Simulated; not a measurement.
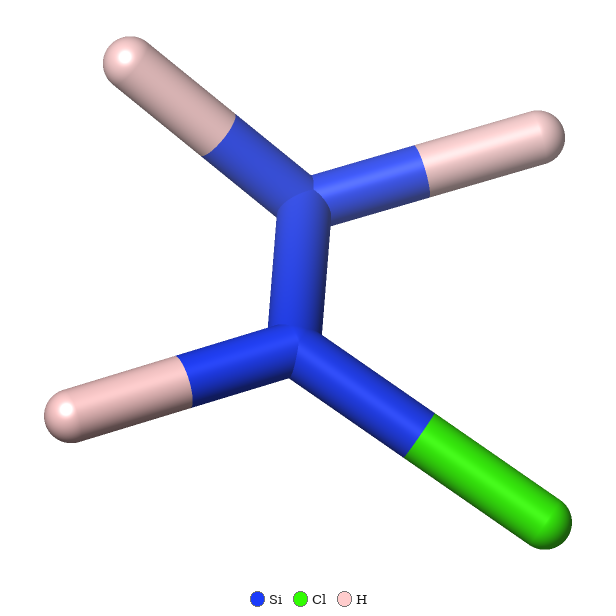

Starting geometry of the run.

Input:

```yaml
crystal:
  periodic: [false, false, false]
  atoms:
    - {symbol: Si, position_ang: [-0.268273, 0.273026, -0.798765]}
    - {symbol: Si, position_ang: [0.226476, -0.379657, 0.577393]}
    - {symbol: Cl, position_ang: [1.452717, 0.886596, 1.303307]}
    - {symbol: H, position_ang: [-1.338061, -0.691931, -1.012004]}
    - {symbol: H, position_ang: [-0.451574, 1.779965, -0.597993]}
    - {symbol: H, position_ang: [0.378714, -1.867999, 0.528063]}
basis:
  gaussian: {orbitals: def2-SVP}
hamiltonian: {xc: pbe, dispersion: d4}
relax: {f_tol: 0.03, max_steps: 250}
```

It was started with:

```sh
dft run in.yaml --threads 2 --pin off --events-out ev --progress --plain --max-ram 4352MiB
```

Output (its end):

```
mean field -28303.89627759 eV, -1040.1490031316 hartree, gradient 5.9e-6 eV, S^2 0.000000; 1 other end points of the search recorded, 0 dependent functions left out
the calculation of the forces begins
reference -28303.89630770 eV, -1040.1490042379 hartree; 24, 24 occupied and 45, 45 virtual orbitals, 761 factors
Total energy: -28304.05990125 eV, -1040.1550161901 hartree
Atom 0 at    -0.483671     0.358853    -1.076789 Å, force    -0.021631     0.021497    -0.021962 eV/Å
Atom 1 at     0.408176    -0.447029     0.777536 Å, force     0.007973    -0.000598     0.016317 eV/Å
Atom 2 at     1.885211     0.615408     1.783707 Å, force    -0.002537     0.001701    -0.002928 eV/Å
Atom 3 at    -1.722337    -0.439157    -1.408559 Å, force     0.008985    -0.012385     0.004818 eV/Å
Atom 4 at    -0.831544     1.821702    -0.968704 Å, force     0.009538     0.000831     0.003340 eV/Å
Atom 5 at     0.744165    -1.909776     0.892810 Å, force    -0.002327    -0.011045     0.000415 eV/Å
Dipole moment:    -0.101894    -0.117187    -0.029648 e Å
```

The run behind this (6 atoms in its input) took 16 s (wall time) on 2 threads of Arm Neoverse V1. The host was shared, so the time is rough. The program was a development build.
